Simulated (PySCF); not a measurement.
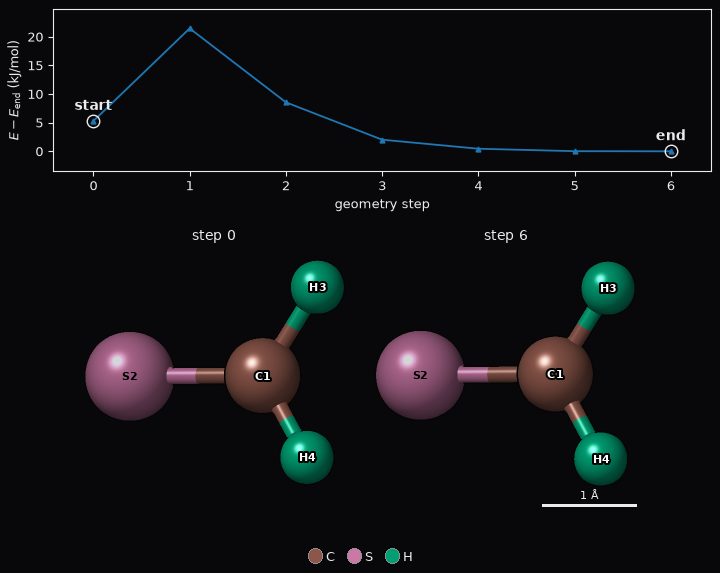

First and last geometry of a relaxation of CH2S, with the history of the run. Style: ball-and-stick. Shown at a tilt.

The start comes from GFN2-xTB. Its atoms were then displaced at random by about 0.01 Å.

Computed with PBE0-D3(BJ)/def2-TZVP geometry optimisation, gas phase in PySCF 2.14.0, density-fitted response routines. 

Read the history and describe the run.

It converged. The energy falls by 5.30 kJ/mol in 6 geometry steps. The largest move after the best rigid fit is that of H4, 0.029 Å. Largest moves by element: H 0.029 Å, S 0.019 Å, C 0.018 Å. Some distances before and after: C1–H4 1.052 → 1.090 Å, C1–H3 1.125 → 1.090 Å, C1–S2 1.578 → 1.599 Å.

```tsv
step	E − E(0), kJ/mol
0	0.00
1	16.17
2	3.26
3	-3.27
4	-4.85
5	-5.28
6	-5.30
```

Cost: the PBE0-D3(BJ)/def2-TZVP geometry optimisation behind this (4 atoms in its input) took 14 s on one thread of Arm Neoverse N1, with a peak memory of 0.33 GiB. The host was shared with other jobs, which can slow a run.
